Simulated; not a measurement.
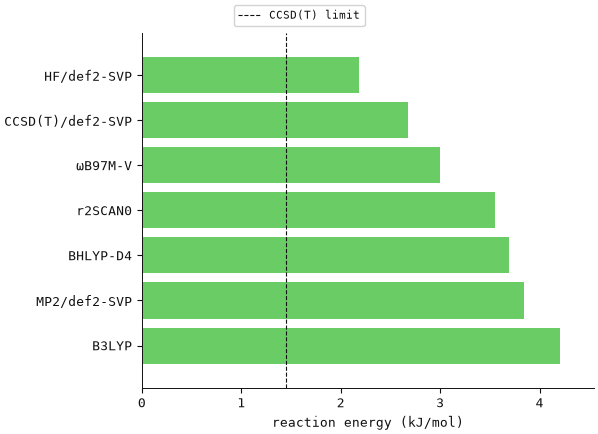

Electronic reaction energy of CH₃B₂Cl₂N (ClB(Cl)B1CN1) + SiH₃Cl ([SiH3]Cl) → CH₅BClNSi (Cl[SiH2]B1CN1) + BHCl₂ (ClBCl) (SMILES in brackets) at several levels (functionals in def2-TZVPP unless a basis is named), isolated molecules at PBE0-D4 triple-zeta geometries, minima by their frequencies, no zero-point or thermal terms. The line is frozen-core CCSD(T) at the basis limit (MP2 extrapolated from triple and quadruple zeta, plus CCSD(T) less MP2 in a smaller set). No dispersion term is added to r2SCAN0 and B3LYP. The distance of HF/def2-SVP, CCSD(T)/def2-SVP and MP2/def2-SVP to the limit includes basis error.

### What do zero-point energy and temperature add?

Zero-point change 3.0 kJ/mol; at 298.15 K and 1 bar the CCSD(T) limit plus thermal terms gives an enthalpy of reaction of 3.9 and a free energy of 2.4 kJ/mol (harmonic PBE0-D4 modes, ideal gas).

### What range do the values span, the line included?

From 1.5 kJ/mol (CCSD(T) limit) to 4.2 kJ/mol (B3LYP).

Note: one conformer of each flexible molecule.
